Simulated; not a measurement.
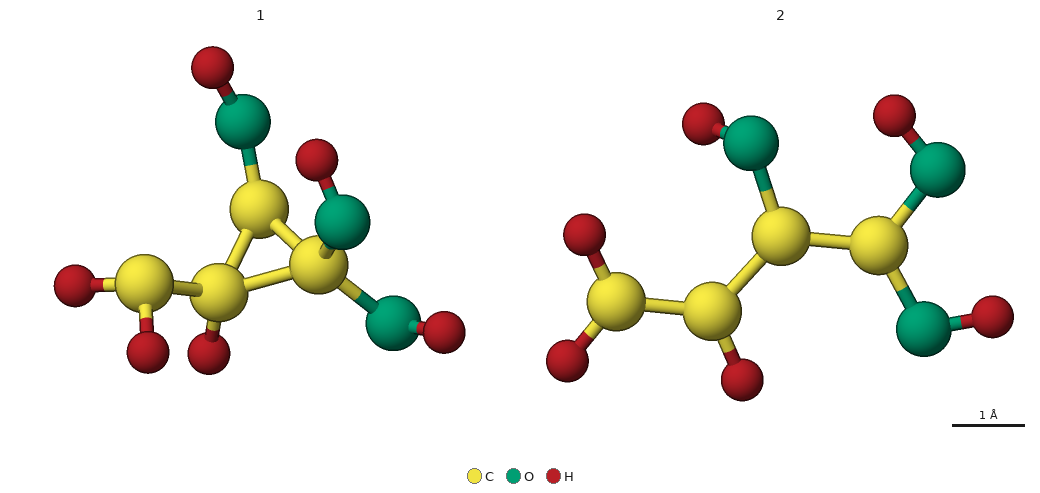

Two geometries of C4H6O3, drawn at one scale. One is the start of a relaxation, the other its converged end. A ball-and-stick model, seen face on.

The calculation used an electronic-structure code, RKS BLYP-D4/def2-SVP. Settings: no spin polarisation; force threshold 0.02 eV/Å; at most 50 steps.

> Which geometry has the lower energy?

Structure 2 is the relaxed one. The run was meant to prepare an end point of a later path (hydrogen shift) calculation, from a guessed geometry; whether the relaxed structure still is that end point isn't judged here. The largest move after the best rigid fit is that of an H atom, 2.03 Å. Largest moves by element: H 2.03 Å, O 1.63 Å, C 1.14 Å. Near-neighbour distances that change, for instance: C–C 1.489 → 2.512 Å, C–O 1.251 → 1.412 Å, C–C 1.474 → 1.374 Å, C–C 1.459 → 1.360 Å. Bonds break: C–C (1.49 → 2.51 Å). Bond angles that change, for instance: C–C–C 61.7° → 126.1°, C–O–H 150.5° → 107.3°, C–C–H 106.2° → 121.3°. Over 23 accepted moves (24 points after the start) the energy falls by 148.0 kcal/mol. Largest force component: 4 eV/Å at the start, 0.013 eV/Å at the end. The line search rejected the trial step at point 20 of the run, counted from 0. Cost: 47 s on 2 threads of AMD EPYC 9R14 (Zen 4) (shared host), peak memory 0.31 GiB.
